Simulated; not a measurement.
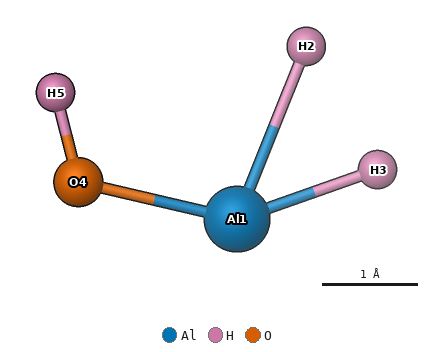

Figure 1. The input geometry (ball-and-stick view, seen on its broad side; atoms are numbered from 1 in the order of the input). Sticks mark near contacts.

**Molecular dynamics, with input and output: AlH₃O (part 1 of 3)**

- system: AlH₃O
- method: RKS BLYP-D4/def2-mTZVP

It belongs to a series of runs on one base structure; here: dynamics from the highest image of the converged band. Figures and captions count atoms from 1; the log counts them from 0 in places.

### What the program printed
```
Engine: dft, x86_64-unknown-linux-gnu
Functional definition: BLYP
  parameter beta = 0.0042
  parameter a = 0.04918
  parameter b = 0.132
  parameter c = 0.2533
  parameter d = 0.349
  exchange = b88_x(beta = beta)
  correlation = lyp_c(a = a, b = b, c = c, d = d)
515 factors; their error is unknown
mean field evaluation 1: about -8680.4238 eV, gradient 7.2e1 eV
mean field evaluation 2: about -8588.1863 eV, gradient 1.8e2 eV
mean field evaluation 4: about -8684.6117 eV, gradient 3.3e1 eV
mean field evaluation 8: about -8691.0961 eV, gradient 1.8e-1 eV
mean field evaluation 16: about -8691.0821 eV, gradient 7.2e-4 eV
mean field -8691.08210187 eV, -319.3913762167 hartree, gradient 5.8e-6 eV, S^2 0.000000; 0 other end points of the search recorded, 0 dependent functions left out
the calculation of the forces begins
reference -8691.08239540 eV, -319.3913870038 hartree; 12, 12 occupied and 43, 43 virtual orbitals, 515 factors
md step     0: t =     0.00 fs  T =   100.0 K  F+E_penalty+E_count = -8691.21986060 eV  E_kin = 0.038778 eV  conserved = -8691.18108260 eV  (29 SCF iters)
these checks for a lower state are left out or cut short: starts, cluster_reference, orbital_swaps, neighbouring_geometries, increment
515 factors; their error is unknown
mean field -8691.08169169 eV, -319.3913611429 hartree, gradient 2.1e-5 eV, S^2 0.000000; 0 other end points of the search recorded, 0 dependent functions left out
the calculation of the forces begins
reference -8691.08198527 eV, -319.3913719318 hartree; 12, 12 occupied and 43, 43 virtual orbitals, 515 factors
md step     1: t =     0.50 fs  T =    98.8 K  F+E_penalty+E_count = -8691.21940012 eV  E_kin = 0.038328 eV  conserved = -8691.18107257 eV  (28 SCF iters)
[... from here on the SCF iterations and repeated set-up lines of each step are left out, up to the last step ...]
md step     2: t =     1.00 fs  T =    95.8 K  F+E_penalty+E_count = -8691.21818751 eV  E_kin = 0.037136 eV  conserved = -8691.18105103 eV  (28 SCF iters)
md step     3: t =     1.50 fs  T =    91.6 K  F+E_penalty+E_count = -8691.21655191 eV  E_kin = 0.035527 eV  conserved = -8691.18102450 eV  (28 SCF iters)
md step     4: t =     2.00 fs  T =    87.4 K  F+E_penalty+E_count = -8691.21490434 eV  E_kin = 0.033904 eV  conserved = -8691.18099994 eV  (28 SCF iters)
md step     5: t =     2.50 fs  T =    84.2 K  F+E_penalty+E_count = -8691.21363054 eV  E_kin = 0.032649 eV  conserved = -8691.18098175 eV  (28 SCF iters)
md step     6: t =     3.00 fs  T =    82.7 K  F+E_penalty+E_count = -8691.21302283 eV  E_kin = 0.032053 eV  conserved = -8691.18097014 eV  (28 SCF iters)
md step     7: t =     3.50 fs  T =    83.3 K  F+E_penalty+E_count = -8691.21327522 eV  E_kin = 0.032313 eV  conserved = -8691.18096179 eV  (28 SCF iters)
md step     8: t =     4.00 fs  T =    86.6 K  F+E_penalty+E_count = -8691.21453285 eV  E_kin = 0.033581 eV  conserved = -8691.18095223 eV  (28 SCF iters)
md step     9: t =     4.50 fs  T =    92.9 K  F+E_penalty+E_count = -8691.21695920 eV  E_kin = 0.036021 eV  conserved = -8691.18093846 eV  (28 SCF iters)
md step    10: t =     5.00 fs  T =   102.8 K  F+E_penalty+E_count = -8691.22078207 eV  E_kin = 0.039862 eV  conserved = -8691.18092033 eV  (27 SCF iters)
md step    11: t =     5.50 fs  T =   117.1 K  F+E_penalty+E_count = -8691.22629623 eV  E_kin = 0.045396 eV  conserved = -8691.18090013 eV  (28 SCF iters)
md step    12: t =     6.00 fs  T =   136.5 K  F+E_penalty+E_count = -8691.23382838 eV  E_kin = 0.052947 eV  conserved = -8691.18088097 eV  (29 SCF iters)
md step    13: t =     6.50 fs  T =   162.0 K  F+E_penalty+E_count = -8691.24368930 eV  E_kin = 0.062825 eV  conserved = -8691.18086474 eV  (29 SCF iters)
md step    14: t =     7.00 fs  T =   194.2 K  F+E_penalty+E_count = -8691.25614476 eV  E_kin = 0.075294 eV  conserved = -8691.18085060 eV  (29 SCF iters)
md step    15: t =     7.50 fs  T =   233.6 K  F+E_penalty+E_count = -8691.27142951 eV  E_kin = 0.090595 eV  conserved = -8691.18083426 eV  (29 SCF iters, 3 dispersion substeps)
md step    16: t =     8.00 fs  T =   281.1 K  F+E_penalty+E_count = -8691.28981704 eV  E_kin = 0.109008 eV  conserved = -8691.18080894 eV  (29 SCF iters, 3 dispersion substeps)
md step    17: t =     8.50 fs  T =   337.7 K  F+E_penalty+E_count = -8691.31172923 eV  E_kin = 0.130963 eV  conserved = -8691.18076664 eV  (28 SCF iters, 3 dispersion substeps)
md step    18: t =     9.00 fs  T =   405.3 K  F+E_penalty+E_count = -8691.33786543 eV  E_kin = 0.157165 eV  conserved = -8691.18070078 eV  (28 SCF iters, 3 dispersion substeps)
md step    19: t =     9.50 fs  T =   486.6 K  F+E_penalty+E_count = -8691.36930987 eV  E_kin = 0.188701 eV  conserved = -8691.18060851 eV  (28 SCF iters, 3 dispersion substeps)
md step    20: t =    10.00 fs  T =   585.6 K  F+E_penalty+E_count = -8691.40758162 eV  E_kin = 0.227089 eV  conserved = -8691.18049223 eV  (44 SCF iters, 3 dispersion substeps)
md step    21: t =    10.50 fs  T =   707.2 K  F+E_penalty+E_count = -8691.45460507 eV  E_kin = 0.274245 eV  conserved = -8691.18035964 eV  (28 SCF iters, 3 dispersion substeps)
md step    22: t =    11.00 fs  T =   857.1 K  F+E_penalty+E_count = -8691.51260202 eV  E_kin = 0.332379 eV  conserved = -8691.18022261 eV  (28 SCF iters, 3 dispersion substeps)
md step    23: t =    11.50 fs  T =  1041.4 K  F+E_penalty+E_count = -8691.58392289 eV  E_kin = 0.403826 eV  conserved = -8691.18009648 eV  (28 SCF iters, 3 dispersion substeps)
md step    24: t =    12.00 fs  T =  1265.7 K  F+E_penalty+E_count = -8691.67082802 eV  E_kin = 0.490826 eV  conserved = -8691.18000194 eV  (29 SCF iters, 3 dispersion substeps)
md step    25: t =    12.50 fs  T =  1535.0 K  F+E_penalty+E_count = -8691.77519357 eV  E_kin = 0.595223 eV  conserved = -8691.17997060 eV  (29 SCF iters, 3 dispersion substeps)
md step    26: t =    13.00 fs  T =  1851.6 K  F+E_penalty+E_count = -8691.89807121 eV  E_kin = 0.718021 eV  conserved = -8691.18004976 eV  (28 SCF iters, 3 dispersion substeps)
md step    27: t =    13.50 fs  T =  2214.5 K  F+E_penalty+E_count = -8692.03904533 eV  E_kin = 0.858752 eV  conserved = -8691.18029353 eV  (28 SCF iters, 3 dispersion substeps)
md step    28: t =    14.00 fs  T =  2616.9 K  F+E_penalty+E_count = -8692.19551235 eV  E_kin = 1.014785 eV  conserved = -8691.18072722 eV  (28 SCF iters, 3 dispersion substeps)
md step    29: t =    14.50 fs  T =  3045.6 K  F+E_penalty+E_count = -8692.36231656 eV  E_kin = 1.181006 eV  conserved = -8691.18131076 eV  (27 SCF iters, 3 dispersion substeps)
md step    30: t =    15.00 fs  T =  3481.9 K  F+E_penalty+E_count = -8692.53217717 eV  E_kin = 1.350220 eV  conserved = -8691.18195682 eV  (26 SCF iters, 3 dispersion substeps)
md step    31: t =    15.50 fs  T =  3904.7 K  F+E_penalty+E_count = -8692.69675984 eV  E_kin = 1.514178 eV  conserved = -8691.18258196 eV  (27 SCF iters, 5 dispersion substeps)
md step    32: t =    16.00 fs  T =  4292.9 K  F+E_penalty+E_count = -8692.84782112 eV  E_kin = 1.664691 eV  conserved = -8691.18312975 eV  (26 SCF iters, 5 dispersion substeps)
md step    33: t =    16.50 fs  T =  4627.7 K  F+E_penalty+E_count = -8692.97809593 eV  E_kin = 1.794534 eV  conserved = -8691.18356212 eV  (26 SCF iters, 5 dispersion substeps)
md step    34: t =    17.00 fs  T =  4894.7 K  F+E_penalty+E_count = -8693.08193644 eV  E_kin = 1.898085 eV  conserved = -8691.18385106 eV  (26 SCF iters, 5 dispersion substeps)
md step    35: t =    17.50 fs  T =  5084.9 K  F+E_penalty+E_count = -8693.15579093 eV  E_kin = 1.971816 eV  conserved = -8691.18397506 eV  (26 SCF iters, 5 dispersion substeps)
md step    36: t =    18.00 fs  T =  5195.3 K  F+E_penalty+E_count = -8693.19856687 eV  E_kin = 2.014646 eV  conserved = -8691.18392130 eV  (26 SCF iters, 5 dispersion substeps)
md step    37: t =    18.50 fs  T =  5230.2 K  F+E_penalty+E_count = -8693.21185533 eV  E_kin = 2.028165 eV  conserved = -8691.18369066 eV  (26 SCF iters, 5 dispersion substeps)
md step    38: t =    19.00 fs  T =  5200.5 K  F+E_penalty+E_count = -8693.19993803 eV  E_kin = 2.016633 eV  conserved = -8691.18330544 eV  (26 SCF iters, 5 dispersion substeps)
md step    39: t =    19.50 fs  T =  5123.1 K  F+E_penalty+E_count = -8693.16944731 eV  E_kin = 1.986629 eV  conserved = -8691.18281784 eV  (26 SCF iters, 5 dispersion substeps)
md step    40: t =    20.00 fs  T =  5018.8 K  F+E_penalty+E_count = -8693.12851685 eV  E_kin = 1.946210 eV  conserved = -8691.18230731 eV  (26 SCF iters, 5 dispersion substeps)
md step    41: t =    20.50 fs  T =  4908.7 K  F+E_penalty+E_count = -8693.08536231 eV  E_kin = 1.903500 eV  conserved = -8691.18186250 eV  (26 SCF iters, 5 dispersion substeps)
md step    42: t =    21.00 fs  T =  4809.6 K  F+E_penalty+E_count = -8693.04663796 eV  E_kin = 1.865085 eV  conserved = -8691.18155270 eV  (26 SCF iters, 5 dispersion substeps)
md step    43: t =    21.50 fs  T =  4732.1 K  F+E_penalty+E_count = -8693.01644035 eV  E_kin = 1.835028 eV  conserved = -8691.18141234 eV  (26 SCF iters, 5 dispersion substeps)
md step    44: t =    22.00 fs  T =  4680.1 K  F+E_penalty+E_count = -8692.99628028 eV  E_kin = 1.814845 eV  conserved = -8691.18143543 eV  (26 SCF iters, 5 dispersion substeps)
md step    45: t =    22.50 fs  T =  4651.8 K  F+E_penalty+E_count = -8692.98544412 eV  E_kin = 1.803868 eV  conserved = -8691.18157565 eV  (26 SCF iters, 5 dispersion substeps)
md step    46: t =    23.00 fs  T =  4641.3 K  F+E_penalty+E_count = -8692.98158687 eV  E_kin = 1.799822 eV  conserved = -8691.18176474 eV  (27 SCF iters, 5 dispersion substeps)
md step    47: t =    23.50 fs  T =  4641.0 K  F+E_penalty+E_count = -8692.98162135 eV  E_kin = 1.799684 eV  conserved = -8691.18193783 eV  (27 SCF iters, 5 dispersion substeps)
md step    48: t =    24.00 fs  T =  4643.3 K  F+E_penalty+E_count = -8692.98263893 eV  E_kin = 1.800587 eV  conserved = -8691.18205209 eV  (27 SCF iters, 5 dispersion substeps)
md step    49: t =    24.50 fs  T =  4643.0 K  F+E_penalty+E_count = -8692.98256076 eV  E_kin = 1.800469 eV  conserved = -8691.18209209 eV  (28 SCF iters, 5 dispersion substeps)
md step    50: t =    25.00 fs  T =  4637.5 K  F+E_penalty+E_count = -8692.98040771 eV  E_kin = 1.798344 eV  conserved = -8691.18206406 eV  (28 SCF iters, 5 dispersion substeps)
md step    51: t =    25.50 fs  T =  4627.0 K  F+E_penalty+E_count = -8692.97624717 eV  E_kin = 1.794261 eV  conserved = -8691.18198602 eV  (28 SCF iters, 5 dispersion substeps)
md step    52: t =    26.00 fs  T =  4613.6 K  F+E_penalty+E_count = -8692.97095446 eV  E_kin = 1.789076 eV  conserved = -8691.18187812 eV  (28 SCF iters, 5 dispersion substeps)
md step    53: t =    26.50 fs  T =  4601.0 K  F+E_penalty+E_count = -8692.96592316 eV  E_kin = 1.784165 eV  conserved = -8691.18175857 eV  (27 SCF iters, 5 dispersion substeps)
md step    54: t =    27.00 fs  T =  4593.2 K  F+E_penalty+E_count = -8692.96279297 eV  E_kin = 1.781151 eV  conserved = -8691.18164245 eV  (28 SCF iters, 5 dispersion substeps)
md step    55: t =    27.50 fs  T =  4594.6 K  F+E_penalty+E_count = -8692.96321679 eV  E_kin = 1.781675 eV  conserved = -8691.18154133 eV  (28 SCF iters, 5 dispersion substeps)
md step    56: t =    28.00 fs  T =  4608.8 K  F+E_penalty+E_count = -8692.96866952 eV  E_kin = 1.787205 eV  conserved = -8691.18146427 eV  (28 SCF iters, 5 dispersion substeps)
md step    57: t =    28.50 fs  T =  4638.9 K  F+E_penalty+E_count = -8692.98028399 eV  E_kin = 1.798864 eV  conserved = -8691.18141990 eV  (27 SCF iters, 5 dispersion substeps)
md step    58: t =    29.00 fs  T =  4686.4 K  F+E_penalty+E_count = -8692.99869553 eV  E_kin = 1.817280 eV  conserved = -8691.18141514 eV  (27 SCF iters, 5 dispersion substeps)
md step    59: t =    29.50 fs  T =  4751.3 K  F+E_penalty+E_count = -8693.02390288 eV  E_kin = 1.842449 eV  conserved = -8691.18145423 eV  (27 SCF iters, 5 dispersion substeps)
md step    60: t =    30.00 fs  T =  4831.7 K  F+E_penalty+E_count = -8693.05516230 eV  E_kin = 1.873624 eV  conserved = -8691.18153822 eV  (27 SCF iters, 5 dispersion substeps)
md step    61: t =    30.50 fs  T =  4923.7 K  F+E_penalty+E_count = -8693.09097047 eV  E_kin = 1.909307 eV  conserved = -8691.18166358 eV  (27 SCF iters, 5 dispersion substeps)
md step    62: t =    31.00 fs  T =  5022.2 K  F+E_penalty+E_count = -8693.12931621 eV  E_kin = 1.947495 eV  conserved = -8691.18182157 eV  (27 SCF iters, 5 dispersion substeps)
md step    63: t =    31.50 fs  T =  5122.1 K  F+E_penalty+E_count = -8693.16823477 eV  E_kin = 1.986231 eV  conserved = -8691.18200345 eV  (27 SCF iters, 5 dispersion substeps)
md step    64: t =    32.00 fs  T =  5218.5 K  F+E_penalty+E_count = -8693.20583687 eV  E_kin = 2.023627 eV  conserved = -8691.18221017 eV  (27 SCF iters, 5 dispersion substeps)
md step    65: t =    32.50 fs  T =  5304.7 K  F+E_penalty+E_count = -8693.23951403 eV  E_kin = 2.057068 eV  conserved = -8691.18244649 eV  (27 SCF iters, 5 dispersion substeps)
md step    66: t =    33.00 fs  T =  5372.3 K  F+E_penalty+E_count = -8693.26598408 eV  E_kin = 2.083280 eV  conserved = -8691.18270399 eV  (27 SCF iters, 5 dispersion substeps)
md step    67: t =    33.50 fs  T =  5413.1 K  F+E_penalty+E_count = -8693.28205163 eV  E_kin = 2.099077 eV  conserved = -8691.18297454 eV  (27 SCF iters, 5 dispersion substeps)
md step    68: t =    34.00 fs  T =  5418.3 K  F+E_penalty+E_count = -8693.28437945 eV  E_kin = 2.101126 eV  conserved = -8691.18325370 eV  (27 SCF iters, 5 dispersion substeps)
md step    69: t =    34.50 fs  T =  5378.0 K  F+E_penalty+E_count = -8693.26901293 eV  E_kin = 2.085495 eV  conserved = -8691.18351744 eV  (27 SCF iters, 5 dispersion substeps)
md step    70: t =    35.00 fs  T =  5281.9 K  F+E_penalty+E_count = -8693.23193966 eV  E_kin = 2.048222 eV  conserved = -8691.18371795 eV  (27 SCF iters, 5 dispersion substeps)
md step    71: t =    35.50 fs  T =  5122.4 K  F+E_penalty+E_count = -8693.17014397 eV  E_kin = 1.986347 eV  conserved = -8691.18379671 eV  (27 SCF iters, 5 dispersion substeps)
md step    72: t =    36.00 fs  T =  4896.8 K  F+E_penalty+E_count = -8693.08258945 eV  E_kin = 1.898892 eV  conserved = -8691.18369776 eV  (27 SCF iters, 5 dispersion substeps)
md step    73: t =    36.50 fs  T =  4610.0 K  F+E_penalty+E_count = -8692.97105509 eV  E_kin = 1.787679 eV  conserved = -8691.18337605 eV  (25 SCF iters, 5 dispersion substeps)
md step    74: t =    37.00 fs  T =  4275.4 K  F+E_penalty+E_count = -8692.84075311 eV  E_kin = 1.657933 eV  conserved = -8691.18282007 eV  (26 SCF iters, 5 dispersion substeps)
md step    75: t =    37.50 fs  T =  3915.5 K  F+E_penalty+E_count = -8692.70042782 eV  E_kin = 1.518352 eV  conserved = -8691.18207583 eV  (26 SCF iters, 5 dispersion substeps)
md step    76: t =    38.00 fs  T =  3559.7 K  F+E_penalty+E_count = -8692.56161979 eV  E_kin = 1.380372 eV  conserved = -8691.18124756 eV  (26 SCF iters, 5 dispersion substeps)
md step    77: t =    38.50 fs  T =  3240.5 K  F+E_penalty+E_count = -8692.43707328 eV  E_kin = 1.256597 eV  conserved = -8691.18047644 eV  (26 SCF iters, 5 dispersion substeps)
md step    78: t =    39.00 fs  T =  2988.0 K  F+E_penalty+E_count = -8692.33858540 eV  E_kin = 1.158678 eV  conserved = -8691.17990707 eV  (27 SCF iters, 5 dispersion substeps)
md step    79: t =    39.50 fs  T =  2824.2 K  F+E_penalty+E_count = -8692.27481478 eV  E_kin = 1.095168 eV  conserved = -8691.17964686 eV  (26 SCF iters, 5 dispersion substeps)
md step    80: t =    40.00 fs  T =  2759.1 K  F+E_penalty+E_count = -8692.24966621 eV  E_kin = 1.069933 eV  conserved = -8691.17973330 eV  (25 SCF iters, 5 dispersion substeps)
md step    81: t =    40.50 fs  T =  2789.2 K  F+E_penalty+E_count = -8692.26173161 eV  E_kin = 1.081606 eV  conserved = -8691.18012597 eV  (26 SCF iters, 5 dispersion substeps)
md step    82: t =    41.00 fs  T =  2899.0 K  F+E_penalty+E_count = -8692.30490703 eV  E_kin = 1.124183 eV  conserved = -8691.18072400 eV  (26 SCF iters, 5 dispersion substeps)
md step    83: t =    41.50 fs  T =  3064.9 K  F+E_penalty+E_count = -8692.36991957 eV  E_kin = 1.188520 eV  conserved = -8691.18139971 eV  (26 SCF iters, 5 dispersion substeps)
md step    84: t =    42.00 fs  T =  3260.1 K  F+E_penalty+E_count = -8692.44625334 eV  E_kin = 1.264218 eV  conserved = -8691.18203575 eV  (25 SCF iters, 5 dispersion substeps)
md step    85: t =    42.50 fs  T =  3459.1 K  F+E_penalty+E_count = -8692.52392079 eV  E_kin = 1.341369 eV  conserved = -8691.18255177 eV  (26 SCF iters, 5 dispersion substeps)
md step    86: t =    43.00 fs  T =  3640.7 K  F+E_penalty+E_count = -8692.59469081 eV  E_kin = 1.411780 eV  conserved = -8691.18291127 eV  (25 SCF iters, 5 dispersion substeps)
md step    87: t =    43.50 fs  T =  3789.6 K  F+E_penalty+E_count = -8692.65266335 eV  E_kin = 1.469548 eV  conserved = -8691.18311491 eV  (25 SCF iters, 5 dispersion substeps)
md step    88: t =    44.00 fs  T =  3896.8 K  F+E_penalty+E_count = -8692.69429727 eV  E_kin = 1.511110 eV  conserved = -8691.18318677 eV  (25 SCF iters, 5 dispersion substeps)
md step    89: t =    44.50 fs  T =  3958.3 K  F+E_penalty+E_count = -8692.71812213 eV  E_kin = 1.534968 eV  conserved = -8691.18315423 eV  (26 SCF iters, 5 dispersion substeps)
md step    90: t =    45.00 fs  T =  3974.8 K  F+E_penalty+E_count = -8692.72438909 eV  E_kin = 1.541348 eV  conserved = -8691.18304136 eV  (27 SCF iters, 5 dispersion substeps)
md step    91: t =    45.50 fs  T =  3950.3 K  F+E_penalty+E_count = -8692.71471856 eV  E_kin = 1.531856 eV  conserved = -8691.18286210 eV  (28 SCF iters, 5 dispersion substeps)
md step    92: t =    46.00 fs  T =  3891.4 K  F+E_penalty+E_count = -8692.69162515 eV  E_kin = 1.508999 eV  conserved = -8691.18262611 eV  (29 SCF iters, 5 dispersion substeps)
md step    93: t =    46.50 fs  T =  3805.3 K  F+E_penalty+E_count = -8692.65795641 eV  E_kin = 1.475609 eV  conserved = -8691.18234711 eV  (27 SCF iters, 5 dispersion substeps)
```

The BLYP-D4/def2-mTZVP dynamics run behind this (5 atoms in its input) took 1.7 min of wall time on one thread of Intel Xeon 6975P-C (Granite Rapids), with a peak memory of 0.11 GiB. Command: `dft run input.yaml --threads 1 --pin off --max-ram 2048MiB --backend cpu --events-out ev --progress --plain --runs-dir out`. The host was shared, so the time is rough. The program was a development build.
